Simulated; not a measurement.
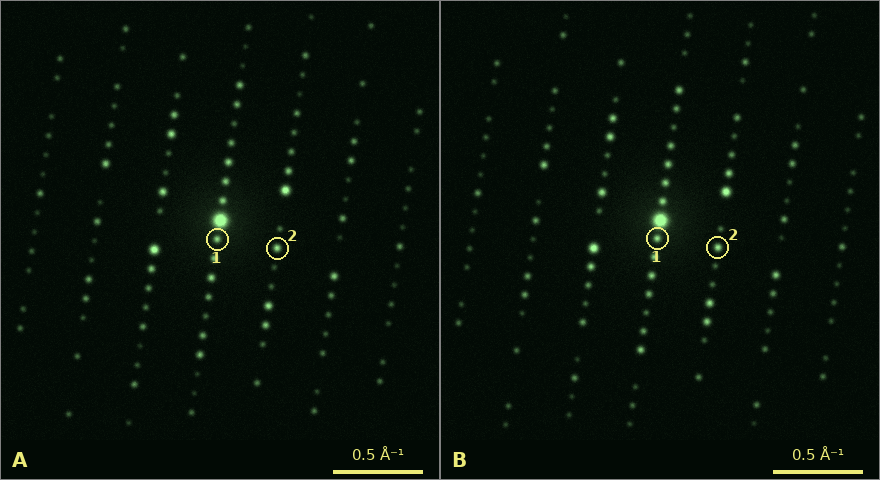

Kinematic electron diffraction patterns (120 kV, B = 0.5 Å², same scale) along [100] of the run's own cell, for the start and the end of one relaxation of B2Cl3 with the program, DFT PBE, scalar-relativistic, plane waves, PAW. k mesh 12×12×4. The start is a generated model structure, and the relaxation ends in the nearest stationary point of its symmetry, not necessarily the ground state. Spot 1 is 0 0 -1 and spot 2 is 0 1 -1 in both.

Start structure:

```
CELL_PARAMETERS angstrom
3.38614 0.00000 0.00000
-1.69307 2.93248 0.00000
0.00000 0.00000 9.12759
ATOMIC_POSITIONS crystal
B 0.33333 0.66667 0.16046
B 0.66667 0.33333 0.83954
Cl 0.00000 0.00000 0.00000
Cl 0.33333 0.66667 0.70307
Cl 0.66667 0.33333 0.29693
```

Question: Which pattern belongs to the start structure, and which to the relaxed one?

Answer: A is the start: its cell gives d(1) = 9.128 Å, d(2) = 2.792 Å and an angle of 72.2°. B is the relaxed structure, with d(1) = 9.478 Å (+3.8 %), d(2) = 2.768 Å (-0.8 %) and 73.0°.

Question: Summarise the relaxation behind the change.

Answer: The volume changed by +1.2 % to 18.34 Å³ an atom; with the mean shift removed, the atoms moved by up to 0.05 Å relative to the cell; the space group stayed P-3m1 (No. 164); the free energy fell by 2 meV an atom. Relaxed cell: a = 3.342 Å, b = 3.342 Å, c = 9.478 Å, α = 90.00°, β = 90.00°, γ = 120.00°.

Run time: the PBE cell relaxation behind this (5 atoms in its input) took 62 s on one thread of Arm Neoverse V1, with a peak memory of 0.4 GiB. Launch command: `dft run input.yaml --threads 1 --pin off --max-ram 2560MiB --backend cpu --events-out ev --progress --plain --runs-dir out`. The host was shared, and the program was a development build.
